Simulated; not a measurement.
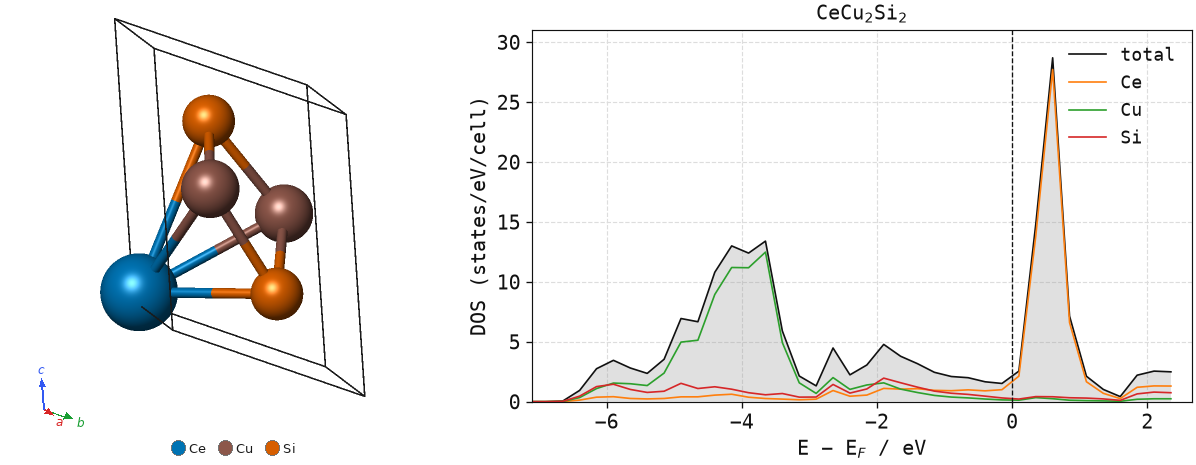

Density of states, beside the structure. Energies are counted from the Fermi level. The partial curves are projected on Löwdin-orthogonalised atomic shells.

Calculation on CeCu$_{2}$Si$_{2}$, space group P1 (No. 1), 5 atoms in the cell.

DFT with a composed functional (r2SCAN exchange, PBE correlation), PAW plane waves, no spin polarisation, 5×5×4 k mesh, 500 eV cutoff.

Question: Metal or insulator, and how many states lie at the Fermi level?

Answer: It is a metal. The density of states at the Fermi level isn't well fixed here: it changes fast, and within 0.3 eV it runs from 1.5 to 12 per eV and cell.

Question: Where is the tallest peak in the window, and which states make it?

Answer: The tallest peak in the window is at 0.6 eV; by projected weight it is Ce almost alone.

The atoms aren't at rest in this cell (largest force 1.8 eV/Å), so the relaxed material can differ. The cell is at 9 GPa in this functional.

Time and hardware: the run behind this (5 atoms in its input) took 2.8 min of wall time on one thread (processor not recorded). The program was a development build.
